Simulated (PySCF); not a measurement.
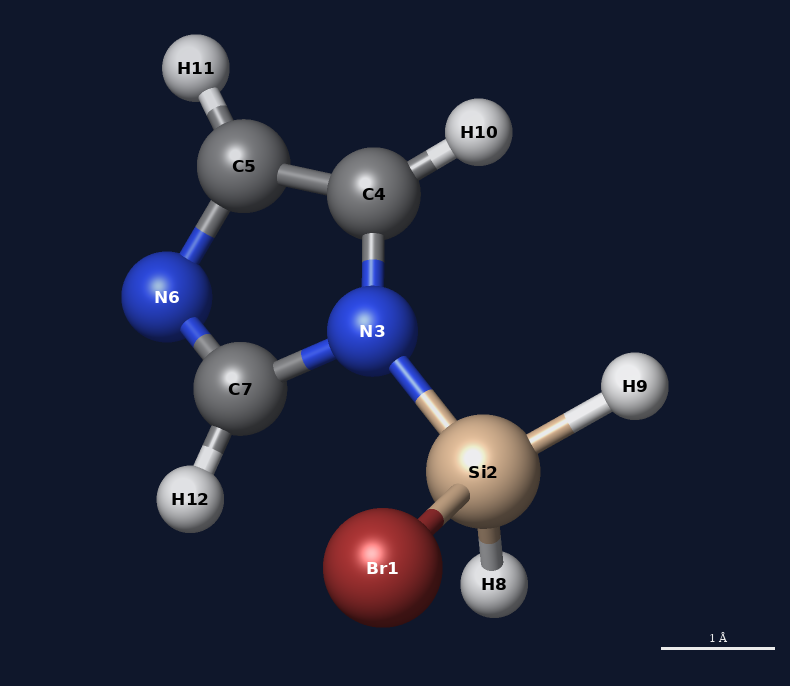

Numbered structure. Geometry: a frame of a GFN2-xTB molecular-dynamics simulation, not a minimum.

Estimate the angles Br1–Si2–H8, Si2–N3–C4, Si2–N3–C7, N3–Si2–H9, N3–C7–N6, N3–C7–H12, C4–N3–C7, C4–C5–N6, C5–C4–H10, C5–N6–C7, N6–C5–H11, N6–C7–H12.

| angle | degrees |
| --- | --- |
| Br1–Si2–H8 | 111.0 |
| Si2–N3–C4 | 143.8 |
| Si2–N3–C7 | 110.9 |
| N3–Si2–H9 | 99.7 |
| N3–C7–N6 | 114.2 |
| N3–C7–H12 | 130.4 |
| C4–N3–C7 | 102.9 |
| C4–C5–N6 | 108.1 |
| C5–C4–H10 | 132.4 |
| C5–N6–C7 | 104.7 |
| N6–C5–H11 | 117.9 |
| N6–C7–H12 | 115.5 |

The PBE0/pcSseg-1 NMR shielding run behind this (12 atoms in its input) took 81 s on one thread (processor not recorded).
